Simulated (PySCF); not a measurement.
# One shape, several levels: doublet [C5H6]+

We compute a comparison of 6 runs (UHF/STO-3G, UHF/3-21G, U-wB97M-V/6-31G*, UB2PLYP/6-31G*, UB3LYP/6-31G*, USCS-MP2/6-31G*) of doublet [C5H6]+. The job is set up through a Python script.

The calculation is run with PySCF 2.14.0.

1 further run of the same task is left out (set aside as unsound or not needed).

## (1) Starting point

[C5H6]+ has 11 atoms, charge +1, and is taken as a doublet. SMILES of the parent species: `C1=CC2CC12`. The coordinates come from a GFN2-xTB relaxation. That shape belongs to the parent species and isn't relaxed for this state.

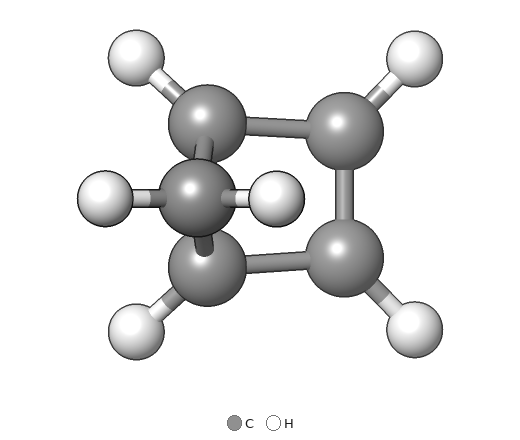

The structure, seen from a chosen angle (carbon grey, hydrogen white).

## (2) The energy at UHF/STO-3G (run 1)

Input file run.py:

```python
from pyscf import gto, scf

mol = gto.M(
    atom='''
C     -1.485438     0.503933    -1.989409
C     -1.576485    -1.763757    -0.905519
C      0.913853    -1.399663     0.455878
C      0.678695     0.948907     2.044778
C      1.015728     1.173161    -0.771122
H     -2.741388     1.589732    -3.154520
H     -2.934990    -3.269226    -0.835580
H      2.385496    -2.776877     0.706928
H     -1.125823     1.418391     2.879810
H      2.288742     1.439121     3.207054
H      2.581593     2.136298    -1.638298
''',
    unit='bohr',
    max_memory=1860,
    basis='sto-3g',
    verbose=4,
    spin=1,
    charge=1,
)

mf = scf.UHF(mol)
mf.conv_tol = 1e-10
mf.kernel()
if not mf.converged:
    mf = mf.newton().run(mf.mo_coeff, mf.mo_occ)

etot = mf.e_tot
print('E = %.10f Eh' % etot)
```

The run is started by

```console
$ OMP_NUM_THREADS=1 python run.py
```

Standard output:

```text
PySCF version 2.14.0

[... 107 lines left out ...]
converged SCF energy = -190.145238104789  <S^2> = 0.75701768  2S+1 = 2.0070054
E = -190.1452381048 Eh
```

Wall time 0.6 s (1 thread of Arm Neoverse V2, shared host); peak memory 0.1 GiB.

## (3) A single-point energy at UHF/3-21G (run 2)

Input file calc.py:

```python
from pyscf import gto, scf

mol = gto.M(
    atom='''
C       -0.786060       0.266670      -1.052750
C       -0.834240      -0.933340      -0.479180
C        0.483590      -0.740670       0.241240
C        0.359150       0.502140       1.082050
C        0.537500       0.620810      -0.408060
H       -1.450680       0.841250      -1.669300
H       -1.553130      -1.730000      -0.442170
H        1.262350      -1.469460       0.374090
H       -0.595760       0.750580       1.523930
H        1.211150       0.761550       1.697100
H        1.366120       1.130480      -0.866950
''',
    max_memory=1860,
    verbose=4,
    basis='3-21g',
    spin=1,
    charge=1,
)

myscf = scf.UHF(mol)
myscf.conv_tol = 1e-10
myscf.kernel()
if not myscf.converged:
    myscf = myscf.newton().run(myscf.mo_coeff, myscf.mo_occ)

e_tot = myscf.e_tot
print('E(%s) = %.9f' % ('HF', e_tot))
```

The run is started by

```console
$ OMP_NUM_THREADS=1 python calc.py
```

Standard output:

```text
PySCF version 2.14.0

[... 111 lines left out ...]
converged SCF energy = -191.336506422934  <S^2> = 0.75779433  2S+1 = 2.0077792
E(HF) = -191.336506423
```

It took 0.8 s on 1 thread of Arm Neoverse V2, shared host; peak memory 0.11 GiB.

Runs 3 to 5 aren't shown in full; the table further down has their settings and results.

## (4) The energy at USCS-MP2/6-31G(d) (spherical functions) (run 6)

Input file input.py:

```python
from pyscf import gto, scf, mp

system = gto.M(
    atom='''
C     -1.485438     0.503933    -1.989409
C     -1.576485    -1.763757    -0.905519
C      0.913853    -1.399663     0.455878
C      0.678695     0.948907     2.044778
C      1.015728     1.173161    -0.771122
H     -2.741388     1.589732    -3.154520
H     -2.934990    -3.269226    -0.835580
H      2.385496    -2.776877     0.706928
H     -1.125823     1.418391     2.879810
H      2.288742     1.439121     3.207054
H      2.581593     2.136298    -1.638298
''',
    unit='bohr',
    verbose=4,
    max_memory=1860,
    basis='6-31g*',
    spin=1,
    charge=1,
)

myscf = scf.UHF(system)
myscf.conv_tol = 1e-10
myscf.kernel()
if not myscf.converged:
    myscf = myscf.newton().run(myscf.mo_coeff, myscf.mo_occ)

pt = mp.MP2(myscf, frozen=5).run()
energy = myscf.e_tot + 1.2 * pt.e_corr_os + pt.e_corr_ss / 3
print('E = %.10f Eh' % energy)
```

The run is started by

```console
$ OMP_NUM_THREADS=1 python input.py
```

Standard output:

```text
PySCF version 2.14.0

[... 115 lines left out ...]
converged SCF energy = -192.437423380885  <S^2> = 0.75905694  2S+1 = 2.0090365
[... 1 line left out ...]
******** <class 'pyscf.mp.ump2.UMP2'> ********
nocc = (np.int64(13), np.int64(12)), nmo = (77, 77)
frozen orbitals 5
E(UMP2) = -193.035313747736  E_corr = -0.597890366850718
E(SCS-UMP2) = -193.02270553129  E_corr = -0.585282150404916
E_corr(same-spin) = -0.152522642095321
E_corr(oppo-spin) = -0.445367724755396
E = -193.0227055313 Eh
```

It took 2.7 s on 1 thread of Arm Neoverse V2, shared host; peak memory 0.2 GiB.

## (5) The series

```csv
run,level,integration grid,nlc grid,energy (Eh),HOMO energy (eV),LUMO energy (eV),⟨S²⟩,wall time
1,UHF/STO-3G,–,–,-190.145238,-16.18,-5.29,0.757,0.6 s
2,UHF/3-21G,–,–,-191.336506,-16.65,-6.68,0.758,0.8 s
3,U-wB97M-V/6-31G* (spherical functions),5,1,-193.622806,-15.82,-8.43,0.752,3 min
4,UB2PLYP/6-31G* (spherical functions),5,–,-193.481265,-14.72,-9.02,0.755,42 s
5,UB3LYP/6-31G* (spherical functions),5,–,-193.713868,-13.41,-10.81,0.752,35 s
6,USCS-MP2/6-31G* (spherical functions),–,–,-193.022706,-16.52,-6.25,0.759,2.7 s
```

## (6) Outcome

| quantity | value |
| --- | --- |
| run 6: total energy | -193.02271 Eh |
| run 6: HOMO energy (Hartree–Fock orbitals) (highest over α and β) | -16.52 eV |
| run 6: LUMO energy (Hartree–Fock orbitals) (lowest over α and β) | -6.25 eV |
| run 6: correlation energy (5 core orbitals frozen) | -585.3 mEh |
| run 6: ⟨S²⟩ of the reference determinant | 0.759 |

Totals of different functionals can't be ranked against each other. In run 1 the basis is minimal, so the values are rough. All runs together took 4.4 min, the longest 3 min.
